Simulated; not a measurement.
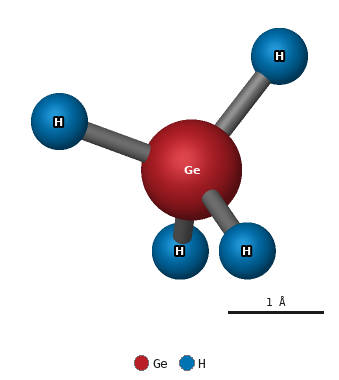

Fig. 1: The input geometry (ball-and-stick view, seen at a tilt). Sticks mark near contacts. Bond lengths as drawn: Ge–H 1.54 Å.

**Run report: GeH4, single-point calculation**

GeH4, computed with r2SCAN/def2-TZVPP, RKS.

The geometry was optimised with PBE0/def2-SVP.

The input:
```yaml
crystal:
  periodic: [false, false, false]
  atoms:
    - symbol: Ge
      position_ang: [-0.000030, -0.000022, 0.000038]
    - symbol: H
      position_ang: [1.150219, -0.757418, 0.681744]
    - symbol: H
      position_ang: [-1.241050, -0.029968, 0.905831]
    - symbol: H
      position_ang: [-0.329718, -0.670121, -1.343002]
    - symbol: H
      position_ang: [0.420580, 1.457629, -0.244512]
basis:
  gaussian: {orbitals: def2-TZVPP}
hamiltonian: {xc: r2scan}
```

Machine: 1 thread of Arm Neoverse V2, 24 GiB of memory available, shared host.

Run as:
```bash
dft run input.yaml --threads 1 --pin off --max-ram 3480MiB --events-out events.jsonl --progress --plain --runs-dir runs
```

Output:
```
Functional definition: r2SCAN
  name "r2SCAN"
  parameter k0 = 0.174
  parameter k1 = 0.065
  parameter a1 = 4.9479
  exchange = r2scan_x(k0 = k0, k1 = k1, a1 = a1)
  correlation = r2scan_c
594 factors; their error is unknown
mean field evaluation 1: about -56582.2205 eV, gradient 1.9e1 eV
mean field evaluation 2: about -56582.4814 eV, gradient 1.8e1 eV
mean field evaluation 4: about -56582.6729 eV, gradient 5.3e-1 eV
mean field evaluation 8: about -56582.6649 eV, gradient 8.6e-4 eV
mean field -56582.66486460 eV, -2079.3745806664 hartree, gradient 7.0e-5 eV, S^2 0.000000; 0 other end points of the search recorded, 0 dependent functions left out
reference -56582.66487353 eV, -2079.3745809946 hartree; 18, 18 occupied and 86, 86 virtual orbitals, 594 factors
Total energy: -56582.66487353 eV, -2079.3745809946 hartree
```

Key numbers:

- outcome: converged
- total energy: −2079.374581 hartree
- basis functions: 104
- SCF solution under orbital rotations: stable
- wall time: 2.1 s
- peak memory: 0.1 GiB
